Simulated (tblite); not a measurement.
# Energy and gradient calculation of C2H3AlBrF (charge +1)

The run: energy and gradient calculation of C2H3AlBrF, charge +1, multiplicity 2. Method and program: GFN2-xTB, R-SCC (tblite 0.8.0).

The geometry is that of the parent species in another charge or spin state. The geometry comes from this level: GFN2-xTB.

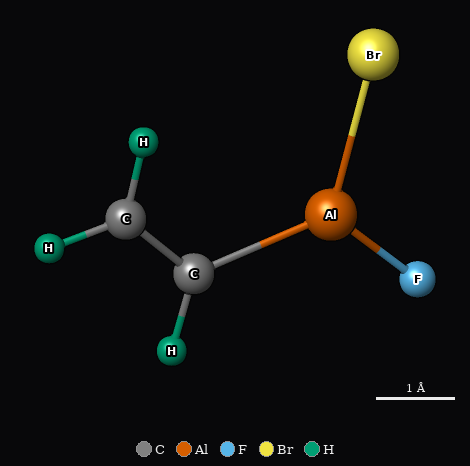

Figure 1. The structure as given in the input (ball-and-stick view, seen at a tilt). Sticks mark near contacts. Bond lengths as drawn: Al–Br 2.25 Å, Al–C 1.96 Å, Al–F 1.65 Å, C–C 1.33 Å and C–H 1.08 to 1.09 Å.

Results in brief:

```json
{"quantity": "outcome", "value": "converged"}
{"quantity": "total energy", "value": "−15.275427 hartree"}
{"quantity": "largest force", "value": "2.551 eV/Å"}
{"quantity": "hardware", "value": "1 thread of Intel Xeon @ 2.90GHz (Ice Lake), 128 GiB of memory available, shared host"}
{"quantity": "peak memory", "value": "0.11 GiB"}
```

The input (xtb_job.py):
```python
import json
import numpy as np
from ase import Atoms
from ase.units import Bohr
from tblite.ase import TBLite
from ase.units import Hartree
from ase.units import Debye

system = Atoms(["C", "C", "Al", "F", "Br", "H", "H", "H"], positions=Bohr * np.array([
    [1.147990, -0.238729, 2.402881],
    [0.583075, -1.339967, 0.214087],
    [-1.258633, 0.541860, -2.401332],
    [-1.997856, -0.747254, -5.137409],
    [-2.406150, 4.581906, -1.692647],
    [2.153607, -1.201167, 3.899525],
    [0.616977, 1.693950, 2.804543],
    [1.160953, -3.290599, -0.089649],
]))
start = system.get_positions()

system.calc = TBLite(method="GFN2-xTB", charge=1, multiplicity=2)
print(f"Potential energy: {system.get_potential_energy() / Hartree:.6f} Eh")
print(f"Dipole: {np.linalg.norm(system.get_dipole_moment()) / Debye:.4f} D")
print("Charges:", np.round(system.get_charges(), 4))
print("Forces (eV/angstrom):")
for a, F in zip(system, system.get_forces()):
    print(f"{a.symbol:<2} {F[0]:11.6f} {F[1]:11.6f} {F[2]:11.6f}")
json.dump(dict(energy=system.get_potential_energy(), forces=system.get_forces().tolist(), dipole=system.get_dipole_moment().tolist(), charges=system.get_charges().tolist(),
               symbols=system.get_chemical_symbols(), start=start.tolist(), final=system.positions.tolist()), open("results.json", "w"))
```

Launched with:
```bash
python xtb_job.py
```

The program's output:
```
------------------------------------------------------------
  cycle        total energy    energy error   density error
------------------------------------------------------------
      1     -14.87155922078  -1.5010172E+01   4.4001228E-01
      2     -15.13362203774  -2.6206282E-01   5.1978869E-01
      3     -15.21554881905  -8.1926781E-02   4.2256851E-01
      4     -15.25673546391  -4.1186645E-02   2.6793647E-01
      5     -15.25734373816  -6.0827425E-04   1.3420117E-01
      6     -15.20796922095   4.9374517E-02   1.6194453E-01
      7     -15.26847887701  -6.0509656E-02   6.9983467E-02
      8     -15.27505369459  -6.5748176E-03   1.7374583E-02
      9     -15.27532572586  -2.7203127E-04   1.4053012E-02
     10     -15.27504480156   2.8092430E-04   8.1085664E-03
     11     -15.27541002763  -3.6522607E-04   4.1157657E-03
     12     -15.27538855509   2.1472544E-05   4.5351880E-03
     13     -15.27534177529   4.6779799E-05   7.5412280E-03
     14     -15.27534669183  -4.9165430E-06   5.4167009E-03
     15     -15.27542524703  -7.8555195E-05   3.5050966E-03
     16     -15.27542025499   4.9920402E-06   2.7323818E-03
     17     -15.27542336175  -3.1067614E-06   1.5336574E-03
     18     -15.27542577918  -2.4174298E-06   7.9828162E-04
     19     -15.27542732127  -1.5420885E-06   4.3613917E-04
     20     -15.27542735629  -3.5026599E-08   2.3622001E-04
     21     -15.27542737303  -1.6737250E-08   1.7429514E-04
     22     -15.27542741682  -4.3788626E-08   5.1396085E-05
     23     -15.27542742006  -3.2410252E-09   3.0592705E-05
     24     -15.27542742154  -1.4839898E-09   9.0561870E-06
------------------------------------------------------------

 total:                                   0.008 sec
Potential energy: -15.275427 Eh
Dipole: 1.2390 D
Charges: [-0.0361 -0.0348  0.5319 -0.1708  0.1023  0.2116  0.1863  0.2095]
Forces (eV/angstrom):
C    -0.654517   -0.188991   -1.605967
C     1.080230   -0.171551    2.304848
Al   -0.698225    0.180968   -1.446369
F     0.240988    0.145282    0.670499
Br    0.055002    0.005444    0.133242
H     0.126370   -0.098917    0.193553
H     0.040255    0.262605    0.295230
H    -0.190104   -0.134840   -0.545036
```

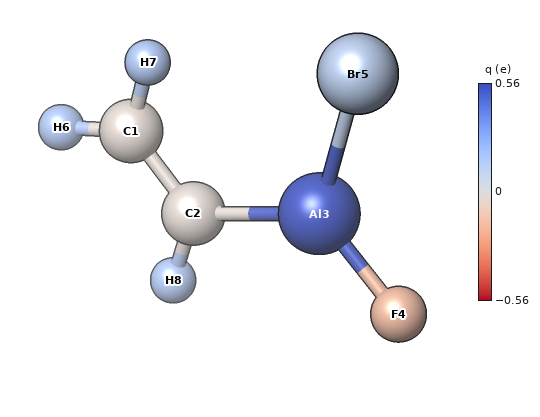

Figure 2. Mulliken charges, as the colour of each atom (ball-and-stick view, seen at an oblique angle; atoms are numbered from 1 in the order of the input). By element: C −0.04 to −0.03, Al +0.53, F −0.17, Br +0.10 and H +0.19 to +0.21 e.

Cost: the tblite run behind this (8 atoms in its input) took 0.16 s (wall time) on one thread of Intel Xeon Platinum 8375C (Ice Lake). The machine was shared, so the time is rough.
